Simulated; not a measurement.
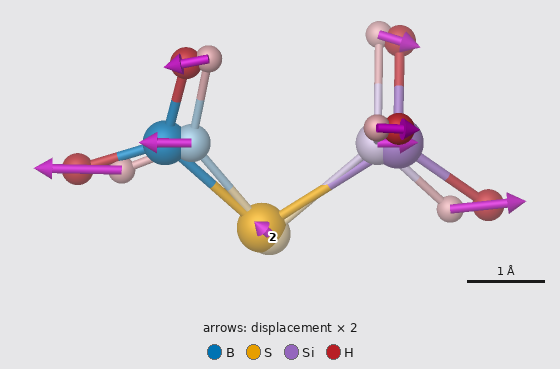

A relaxation of BSiH$_{5}$S. The starting structure is drawn faded, the final one solid; purple arrows show the displacements, 2 times their true length. The two geometries are superimposed by the best rigid fit.

The picture is a ball-and-stick view, seen at a tilt.

Level of theory: RKS PBE-D4/def2-SVP. (force threshold 0.03 eV/Å; at most 250 steps)

### Atoms of which element are displaced furthest, and by how much?

Hydrogen: up to 0.58 Å, against 0.35 Å for boron.

### What happened in the run?

The largest move after the best rigid fit is that of an H atom, 0.58 Å. By element the largest moves are H 0.58 Å, B 0.35 Å, Si 0.27 Å, S 0.14 Å. Some distances before and after: B–Si 2.439 → 3.056 Å, S–Si 1.963 → 2.190 Å, B–H 1.002 → 1.214 Å, H–Si 1.363 → 1.501 Å. Among the angles between lasting bonds that change: B–S–Si 83.4° → 99.9°, S–Si–H 90.8° → 106.8°, S–B–H 103.2° → 116.2°. The energy falls by 59.7 kcal/mol in 7 accepted moves (8 points after the start). The largest force component goes from 6.1 to 0.022 eV/Å. The line search rejected the trial step at point 5 of the run, counted from 0. Cost: 11 s on 2 threads of Arm Neoverse V1 (shared host).
